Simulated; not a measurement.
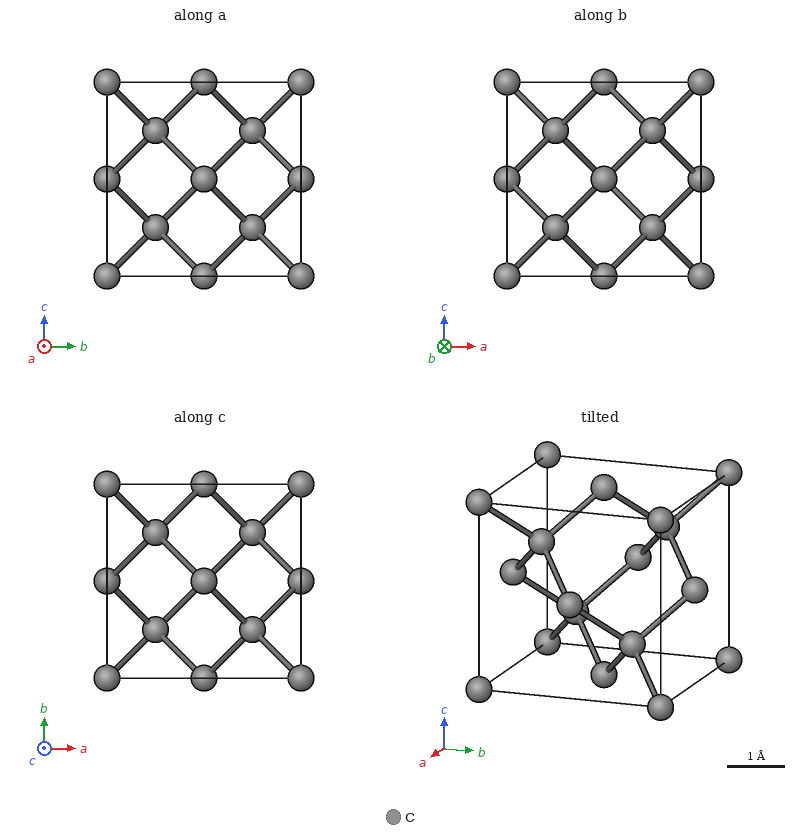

The figure gives a ball-and-stick picture of the atoms, viewed along the a axis, along the b axis, along the c axis and slightly off an axis. The conventional unit cell is drawn as a box.

Lattice parameters: a = 3.4178 Å, b = 3.4178 Å, c = 3.4178 Å, α = 90.000°, β = 90.000°, γ = 90.000°.

### Transcribe the picture into a CIF in P1 with every atom of the cell.

```cif
data_structure
_symmetry_space_group_name_H-M 'P 1'
_symmetry_Int_Tables_number 1
_cell_length_a 3.4178
_cell_length_b 3.4178
_cell_length_c 3.4178
_cell_angle_alpha 90.000
_cell_angle_beta 90.000
_cell_angle_gamma 90.000
_cell_volume 39.93
loop_
_atom_site_label
_atom_site_type_symbol
_atom_site_fract_x
_atom_site_fract_y
_atom_site_fract_z
_atom_site_occupancy
C1 C 0.0000 0.0000 0.0000 1
C2 C 0.2500 0.7500 0.7500 1
C3 C 0.0000 0.5000 0.5000 1
C4 C 0.2500 0.2500 0.2500 1
C5 C 0.5000 0.0000 0.5000 1
C6 C 0.7500 0.7500 0.2500 1
C7 C 0.5000 0.5000 0.0000 1
C8 C 0.7500 0.2500 0.7500 1
```

The starting point was a structure type filled with this element by a generator (whether the element takes this form wasn't checked). Earlier steps of the study may have refined or changed the cell and positions. It went into a calculation with the program.

The run behind this (2 atoms in its input) took 3.9 s of wall time on 2 threads (processor not recorded). The program was a development build.
